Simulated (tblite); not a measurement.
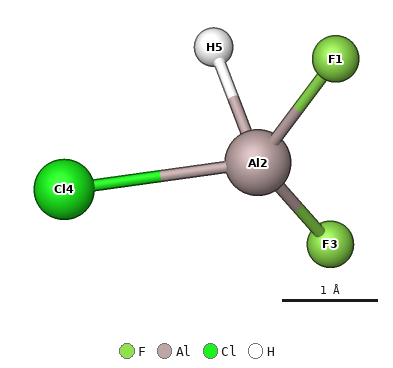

*The starting structure (ball-and-stick view, seen at a tilt; atoms are numbered from 1 in the order of the input). Sticks mark near contacts.*

Bond lengths as drawn: Al–Cl 2.08 Å, Al–F 1.62 to 1.66 Å and Al–H 1.58 Å.

**Run report: AlHClF2 (charge −1), geometry relaxation**

- system: AlHClF2, charge −1
- method: GFN2-xTB geometry optimisation, gas phase (tblite 0.8.0)

### Log
```
step      E/eV     max force
  0    -437.35304    2.735
  1    -437.55036    1.998
  2    -437.88663    1.306
  3    -437.97751    1.290
  4    -438.09574    1.258
  5    -438.19919    0.959
  6    -438.26197    0.792
  7    -438.28979    0.814
  8    -438.32238    0.626
  9    -438.33361    0.148
 10    -438.33457    0.066
 11    -438.33482    0.064
 12    -438.33515    0.060
 13    -438.33570    0.075
 14    -438.33629    0.086
 15    -438.33673    0.081
 16    -438.33695    0.057
 17    -438.33706    0.032
 18    -438.33711    0.027
 19    -438.33715    0.026
 20    -438.33719    0.029
 21    -438.33724    0.027
 22    -438.33728    0.014
 23    -438.33728    0.003
```

### Trajectory as extended XYZ (Å, eV, eV/Å), 24 frames, from step=0 to step=23
```
5
Properties=species:S:1:pos:R:3:forces:R:3 step=0 energy=-437.35304
F    -0.8837   -1.4487   -0.1941   -0.9430  -0.6210   1.0870
Al   -0.0988    0.0064   -0.2825    1.7260  -1.4890  -1.5110
F    -0.8489    1.3278   -0.8423   -1.0880   1.6530   0.0930
Cl    1.8778    0.1369    0.3603    0.4150   0.3770   1.2380
H     0.5407   -0.4895   -1.6438   -0.1110   0.0810  -0.9070
5
Properties=species:S:1:pos:R:3:forces:R:3 step=1 energy=-437.55036
F    -0.8972   -1.4575   -0.1786   -0.7500  -0.3910   1.0010
Al   -0.0741   -0.0149   -0.3041    0.8940  -0.6060  -1.6810
F    -0.8645    1.3514   -0.8410   -0.4920   0.6430   0.4670
Cl    1.8837    0.1423    0.3780    0.3870   0.3410   1.1520
H     0.5391   -0.4883   -1.6568   -0.0390   0.0130  -0.9390
5
Properties=species:S:1:pos:R:3:forces:R:3 step=2 energy=-437.88663
F    -0.9419   -1.4824   -0.1210    0.0170   0.4980   0.5830
Al   -0.0137   -0.0597   -0.3970   -0.5460   0.1770  -0.6970
F    -0.8994    1.3998   -0.8191    0.3500  -0.6530   0.6840
Cl    1.9059    0.1620    0.4441   -0.0610   0.1950   0.6950
H     0.5360   -0.4867   -1.7094    0.2390  -0.2170  -1.2650
5
Properties=species:S:1:pos:R:3:forces:R:3 step=3 energy=-437.97751
F    -0.9582   -1.4830   -0.0896    0.2550   0.7030   0.3700
Al    0.0020   -0.0772   -0.4412   -0.7140   0.3490  -0.1640
F    -0.9085    1.4104   -0.8009    0.5270  -0.9080   0.6130
Cl    1.9126    0.1727    0.4805   -0.3470   0.1080   0.4150
H     0.5390   -0.4899   -1.7512    0.2780  -0.2520  -1.2340
5
Properties=species:S:1:pos:R:3:forces:R:3 step=4 energy=-438.09574
F    -0.9718   -1.4688   -0.0450    0.4280   0.7890   0.1200
Al    0.0095   -0.0947   -0.4932   -0.5210   0.3810   0.1360
F    -0.9104    1.4079   -0.7687    0.5980  -1.0100   0.4530
Cl    1.9114    0.1874    0.5317   -0.6520  -0.0010   0.0580
H     0.5484   -0.4988   -1.8272    0.1470  -0.1590  -0.7670
5
Properties=species:S:1:pos:R:3:forces:R:3 step=5 energy=-438.19919
F    -0.9729   -1.4385   -0.0058    0.4110   0.6650  -0.0230
Al    0.0050   -0.1031   -0.5316   -0.0240   0.2160   0.0970
F    -0.8995    1.3848   -0.7330    0.4610  -0.7960   0.2720
Cl    1.8951    0.1995    0.5747   -0.7860  -0.0730  -0.1840
H     0.5592   -0.5097   -1.9067   -0.0620  -0.0110  -0.1620
5
Properties=species:S:1:pos:R:3:forces:R:3 step=6 energy=-438.26197
F    -0.9626   -1.4025    0.0174    0.2310   0.3740  -0.0120
Al   -0.0016   -0.1030   -0.5510    0.5770  -0.1050  -0.0610
F    -0.8811    1.3508   -0.7044    0.1320  -0.2620   0.1210
Cl    1.8668    0.2051    0.5968   -0.7420  -0.0930  -0.2610
H     0.5654   -0.5173   -1.9612   -0.1980   0.0860   0.2130
5
Properties=species:S:1:pos:R:3:forces:R:3 step=7 energy=-438.28979
F    -0.9535   -1.3794    0.0273    0.1080   0.1680   0.0260
Al    0.0046   -0.1042   -0.5602    0.7630  -0.2520  -0.1280
F    -0.8700    1.3302   -0.6892   -0.0610   0.0700   0.0490
Cl    1.8409    0.2059    0.6016   -0.6030  -0.0870  -0.2320
H     0.5649   -0.5195   -1.9819   -0.2080   0.1010   0.2850
5
Properties=species:S:1:pos:R:3:forces:R:3 step=8 energy=-438.32238
F    -0.9413   -1.3505    0.0393    0.0070  -0.0470   0.0540
Al    0.0284   -0.1103   -0.5744    0.5590  -0.2330  -0.1600
F    -0.8589    1.3086   -0.6706   -0.1570   0.2680  -0.0200
Cl    1.7990    0.2049    0.6023   -0.2680  -0.0580  -0.1040
H     0.5599   -0.5197   -1.9990   -0.1400   0.0700   0.2300
5
Properties=species:S:1:pos:R:3:forces:R:3 step=9 energy=-438.33361
F    -0.9362   -1.3403    0.0443    0.0320  -0.0660   0.0270
Al    0.0493   -0.1163   -0.5832    0.0790  -0.0570  -0.0950
F    -0.8572    1.3045   -0.6640   -0.0520   0.1330  -0.0370
Cl    1.7766    0.2030    0.5994   -0.0070  -0.0270   0.0260
H     0.5544   -0.5179   -1.9989   -0.0530   0.0170   0.0780
5
Properties=species:S:1:pos:R:3:forces:R:3 step=10 energy=-438.33457
F    -0.9364   -1.3437    0.0431    0.0590  -0.0270   0.0130
Al    0.0508   -0.1170   -0.5836   -0.0210   0.0090  -0.0360
F    -0.8590    1.3085   -0.6664    0.0060   0.0420  -0.0260
Cl    1.7785    0.2022    0.5984   -0.0110  -0.0260   0.0280
H     0.5531   -0.5171   -1.9940   -0.0330   0.0020   0.0210
5
Properties=species:S:1:pos:R:3:forces:R:3 step=11 energy=-438.33482
F    -0.9355   -1.3458    0.0422    0.0610  -0.0160   0.0130
Al    0.0502   -0.1166   -0.5832   -0.0380   0.0280  -0.0150
F    -0.8596    1.3107   -0.6683    0.0200   0.0160  -0.0200
Cl    1.7796    0.2014    0.5979   -0.0190  -0.0240   0.0270
H     0.5522   -0.5167   -1.9911   -0.0250  -0.0040  -0.0050
5
Properties=species:S:1:pos:R:3:forces:R:3 step=12 energy=-438.33515
F    -0.9328   -1.3480    0.0419    0.0560  -0.0090   0.0140
Al    0.0492   -0.1158   -0.5836   -0.0420   0.0410   0.0120
F    -0.8596    1.3133   -0.6705    0.0280  -0.0020  -0.0160
Cl    1.7796    0.1999    0.5982   -0.0260  -0.0220   0.0240
H     0.5506   -0.5164   -1.9885   -0.0160  -0.0080  -0.0340
5
Properties=species:S:1:pos:R:3:forces:R:3 step=13 energy=-438.33570
F    -0.9264   -1.3510    0.0430    0.0400  -0.0030   0.0140
Al    0.0472   -0.1139   -0.5854   -0.0290   0.0440   0.0540
F    -0.8587    1.3173   -0.6736    0.0270  -0.0130  -0.0140
Cl    1.7776    0.1969    0.6003   -0.0320  -0.0160   0.0160
H     0.5472   -0.5163   -1.9866   -0.0050  -0.0120  -0.0700
5
Properties=species:S:1:pos:R:3:forces:R:3 step=14 energy=-438.33629
F    -0.9178   -1.3532    0.0458    0.0160  -0.0040   0.0110
Al    0.0452   -0.1115   -0.5882    0.0000   0.0270   0.0820
F    -0.8567    1.3211   -0.6764    0.0140  -0.0060  -0.0160
Cl    1.7732    0.1933    0.6042   -0.0300  -0.0080   0.0060
H     0.5430   -0.5166   -1.9878    0.0010  -0.0080  -0.0840
5
Properties=species:S:1:pos:R:3:forces:R:3 step=15 energy=-438.33673
F    -0.9102   -1.3542    0.0494   -0.0050  -0.0090   0.0080
Al    0.0442   -0.1096   -0.5904    0.0270  -0.0010   0.0760
F    -0.8546    1.3235   -0.6778   -0.0020   0.0090  -0.0200
Cl    1.7679    0.1904    0.6084   -0.0170  -0.0020   0.0010
H     0.5397   -0.5171   -1.9920   -0.0030   0.0020  -0.0650
5
Properties=species:S:1:pos:R:3:forces:R:3 step=16 energy=-438.33695
F    -0.9068   -1.3543    0.0517   -0.0120  -0.0120   0.0050
Al    0.0443   -0.1088   -0.5907    0.0320  -0.0160   0.0450
F    -0.8534    1.3244   -0.6784   -0.0070   0.0140  -0.0210
Cl    1.7649    0.1892    0.6109   -0.0030   0.0020   0.0030
H     0.5381   -0.5174   -1.9960   -0.0100   0.0120  -0.0310
5
Properties=species:S:1:pos:R:3:forces:R:3 step=17 energy=-438.33706
F    -0.9060   -1.3547    0.0527   -0.0110  -0.0090   0.0030
Al    0.0449   -0.1087   -0.5898    0.0220  -0.0180   0.0150
F    -0.8531    1.3248   -0.6790   -0.0020   0.0060  -0.0190
Cl    1.7639    0.1888    0.6119    0.0060   0.0030   0.0060
H     0.5374   -0.5173   -1.9983   -0.0150   0.0180  -0.0050
5
Properties=species:S:1:pos:R:3:forces:R:3 step=18 energy=-438.33711
F    -0.9061   -1.3554    0.0528   -0.0060  -0.0030   0.0020
Al    0.0453   -0.1089   -0.5886    0.0070  -0.0120  -0.0040
F    -0.8532    1.3253   -0.6799    0.0060  -0.0070  -0.0150
Cl    1.7641    0.1888    0.6123    0.0090   0.0040   0.0080
H     0.5368   -0.5168   -1.9990   -0.0170   0.0190   0.0080
5
Properties=species:S:1:pos:R:3:forces:R:3 step=19 energy=-438.33715
F    -0.9062   -1.3562    0.0528   -0.0020   0.0020   0.0020
Al    0.0456   -0.1091   -0.5877   -0.0040  -0.0050  -0.0110
F    -0.8531    1.3257   -0.6811    0.0120  -0.0180  -0.0100
Cl    1.7645    0.1887    0.6125    0.0080   0.0030   0.0090
H     0.5360   -0.5161   -1.9989   -0.0150   0.0180   0.0110
5
Properties=species:S:1:pos:R:3:forces:R:3 step=20 energy=-438.33719
F    -0.9060   -1.3571    0.0529    0.0020   0.0060   0.0010
Al    0.0459   -0.1094   -0.5870   -0.0130   0.0020  -0.0120
F    -0.8527    1.3258   -0.6827    0.0160  -0.0240  -0.0050
Cl    1.7651    0.1885    0.6130    0.0060   0.0030   0.0080
H     0.5348   -0.5149   -1.9987   -0.0100   0.0140   0.0080
5
Properties=species:S:1:pos:R:3:forces:R:3 step=21 energy=-438.33724
F    -0.9056   -1.3578    0.0533    0.0040   0.0080   0.0010
Al    0.0462   -0.1098   -0.5865   -0.0160   0.0060  -0.0080
F    -0.8519    1.3255   -0.6846    0.0140  -0.0230   0.0000
Cl    1.7654    0.1884    0.6141    0.0020   0.0010   0.0050
H     0.5330   -0.5133   -1.9987   -0.0040   0.0070   0.0020
5
Properties=species:S:1:pos:R:3:forces:R:3 step=22 energy=-438.33728
F    -0.9052   -1.3579    0.0539    0.0020   0.0050   0.0020
Al    0.0464   -0.1103   -0.5866   -0.0100   0.0050  -0.0020
F    -0.8509    1.3247   -0.6858    0.0070  -0.0120   0.0010
Cl    1.7652    0.1884    0.6152   -0.0010   0.0000   0.0010
H     0.5315   -0.5119   -1.9992    0.0020   0.0020  -0.0020
5
Properties=species:S:1:pos:R:3:forces:R:3 step=23 energy=-438.33728
F    -0.9050   -1.3575    0.0543    0.0010   0.0020   0.0020
Al    0.0464   -0.1104   -0.5870   -0.0030   0.0010   0.0010
F    -0.8505    1.3241   -0.6858    0.0010  -0.0030   0.0000
Cl    1.7649    0.1884    0.6157   -0.0010  -0.0010  -0.0010
H     0.5312   -0.5116   -1.9997    0.0020   0.0010  -0.0020
```

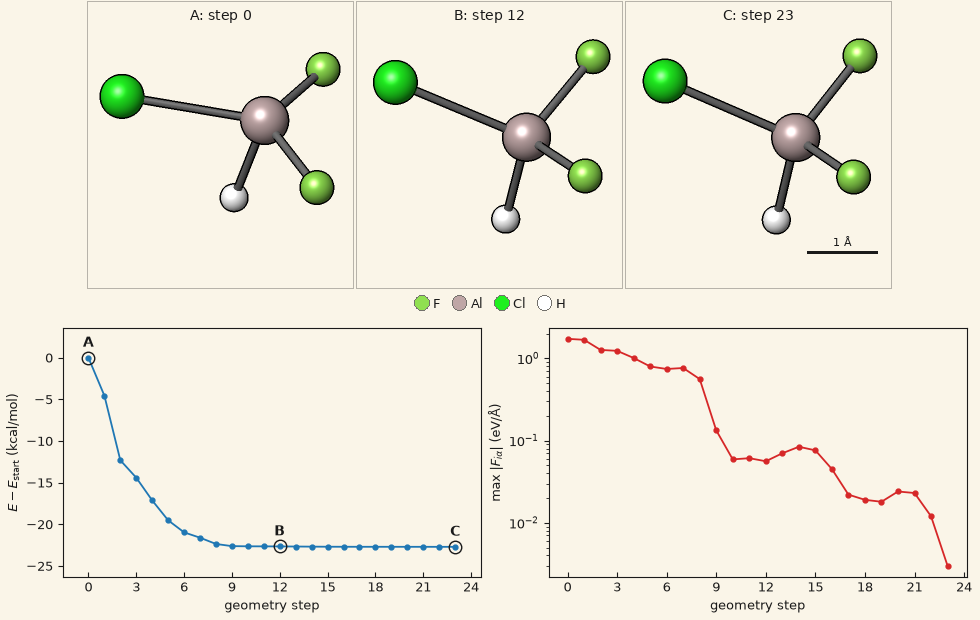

*Frames of the relaxation (ball-and-stick view, seen at a tilt) above the curves, on which the letters mark them (steps are counted from 0).*

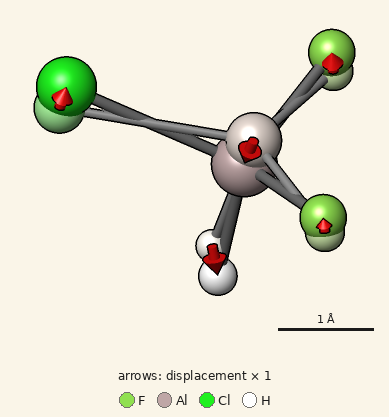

*Start (faint) and end (solid) with the displacements as red arrows, at true length (ball-and-stick view, seen at a tilt). The two geometries are laid on each other by the best rigid fit.*

Over 23 geometry steps the energy falls by 22.7 kcal/mol. The largest force component goes from 1.7 to 0.003 eV/Å. The largest moves after the best rigid fit, 0.36 Å, are those of Al2 and H5. Largest moves by element: H 0.36 Å, Al 0.36 Å, Cl 0.28 Å, F 0.26 Å. Among the contacts that change: Al2–F3 1.619 → 1.695 Å, F1–Al2 1.656 → 1.695 Å, Al2–H5 1.584 → 1.547 Å, Al2–Cl4 2.083 → 2.119 Å. Among the angles that change: Cl4–Al2–H5 84.4° → 107.5°, F1–Al2–H5 87.8° → 109.3°, F3–Al2–H5 98.4° → 109.4°. (Atoms are counted from 1 in the order of the input.)

The run was set up as follows.

### Input
```
{"job": {"kind": "relax", "xc": "GFN2-xTB", "basis": "xTB"}, "charge": -1, "multiplicity": 1}
F     -0.883700    -1.448700    -0.194100
Al    -0.098800     0.006400    -0.282500
F     -0.848900     1.327800    -0.842300
Cl     1.877800     0.136900     0.360300
H      0.540700    -0.489500    -1.643800
```

The first line tells a small driver script what to run in tblite; the rest is the geometry in Å.

Command:
```bash
OMP_NUM_THREADS=1 python <driver script> task.json out
```

### Key numbers

| quantity | value |
| --- | --- |
| outcome | converged |
| total energy | −438.3373 eV |
| hardware | 1 CPU thread, shared host |
| peak memory | 0.34 GiB |

The GFN2-xTB geometry optimisation behind this (5 atoms in its input) took 0.16 s (wall time) on one thread of Arm Neoverse V1. The machine was shared with other jobs, which can slow a run.
